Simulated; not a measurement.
# Mn interstitial in Si: how the atoms around it move

A Mn interstitial in Si, a crystal with space group Fd3̄m: charge state +1, in a supercell of 65 atoms whose total spin moment was set to 4 μB. The atoms were relaxed with r²SCAN+U.

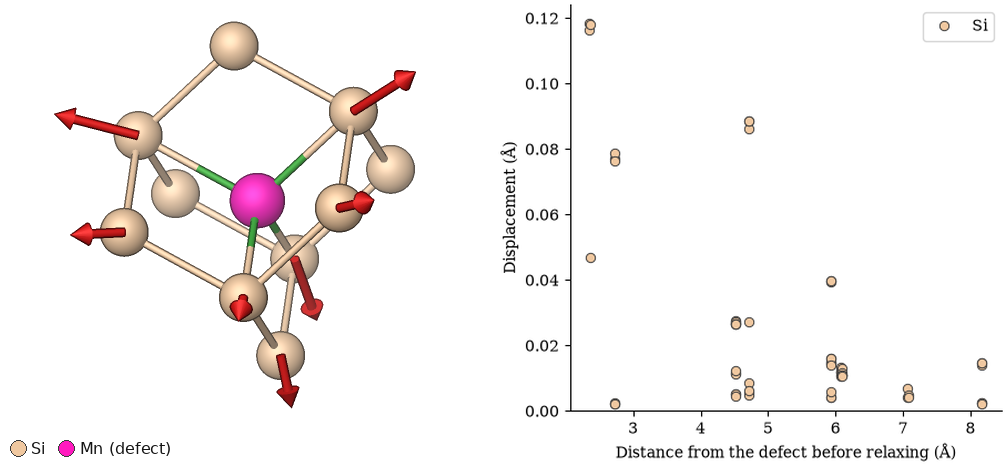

Left: the surroundings of the defect before relaxing, with arrows 13 times as long as the displacements. Right: how far each other atom moves.

The nearest neighbours of the Mn atom are four Si. Their distance from it grows from 2.36 to 2.45 Å on average. The largest displacement of another atom is 0.12 Å; beyond 5.4 Å, half the shortest distance between a defect and its periodic image, no atom moves by more than 0.04 Å.

Measured cost: 5.5 min on 4 threads of Arm Neoverse V2, shared host (relaxation of atoms, r2SCAN+U, spin-polarised, MnSi64, 65 atoms, charge +1, k-mesh 1×1×1, cutoff 500 eV).
